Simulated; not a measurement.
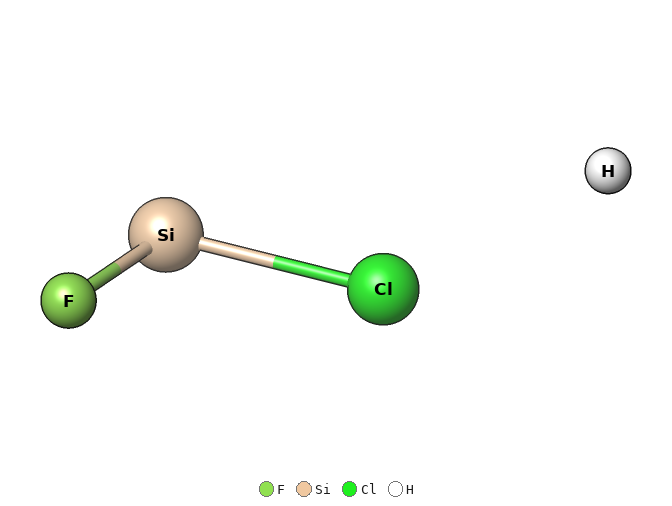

Ball-and-stick drawing of a structure.

Charge −1, singlet. The geometry was computed by an optimisation with PBE0-D4/def2-TZVPD. No frequency run is at hand to confirm it as a minimum.

### What is the molecular formula?

ClFHSi(-), 4 atoms: 1 chlorine, 1 fluorine, 1 hydrogen and 1 silicon. Judged by distances it falls into 2 fragments: SiClF, H.

### Which point group does it belong to?

C1.

### How many sets of symmetry-equivalent atoms are there?

4: 1 F, 1 Si, 1 Cl, 1 H.

Time and hardware: the PBE0-D4/def2-TZVPD run behind this (4 atoms in its input) took 17 s of wall time on 2 threads of Arm Neoverse V1. The host was shared with other jobs. The program was a development build.
